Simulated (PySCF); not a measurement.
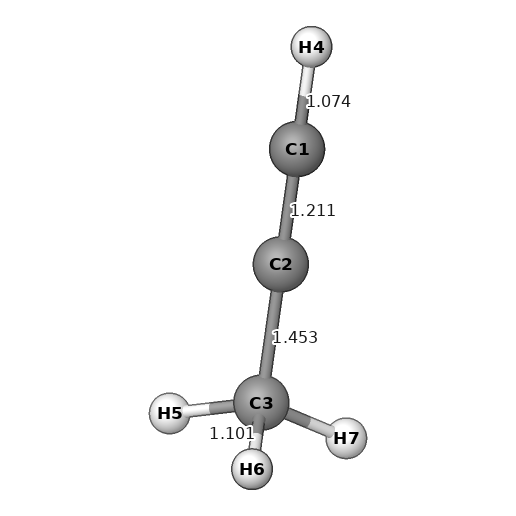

The numbers beside the sticks are distances in Å. Sticks don't show bond order. Computed geometry: PBE0-D3(BJ)/def2-SVP optimisation. No frequency run is at hand to confirm it as a minimum.

Q: Assign a bond order to each marked bond.

A: C1–C2 triple; C1–H4 single; C2–C3 single; C3–H6 single.

Q: Write the SMILES.

A: C#CC

Run time: the PBE0-D3(BJ)/def2-SVP geometry optimisation behind this (7 atoms in its input) took 4.7 s of wall time on one thread (processor not recorded).
